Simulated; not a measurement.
Np⁶⁷⁺ (Z = 93, 26 electrons) in the configuration [Ar] 3d8 (high spin). The calculation used the in-house radial solver at this level: scalar-relativistic Kohn-Sham, BP86, spin-polarised, spherical densities, finite nucleus.

```
Z 93
configuration [Ar] 3d8
relativity scalar-relativistic
functional b88,p86
spin polarised
nucleus finite rms 5.7436 fm
c 137.035999084
```

Wanted: the radial spin density.

The curve integrates to 2 unpaired electrons, held by 3d (+2). Its largest value, 16.7 electrons/bohr, lies near r = 0.11 bohr. Regions of the opposite sign are negligible.

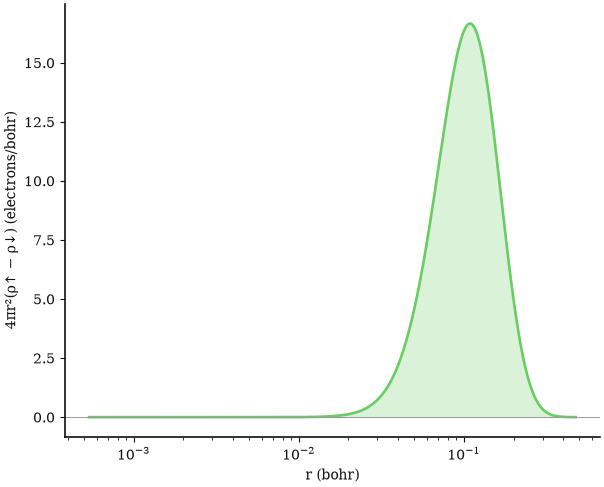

Cost: the run behind this needed 0.13 s of wall time on one thread (processor not recorded).
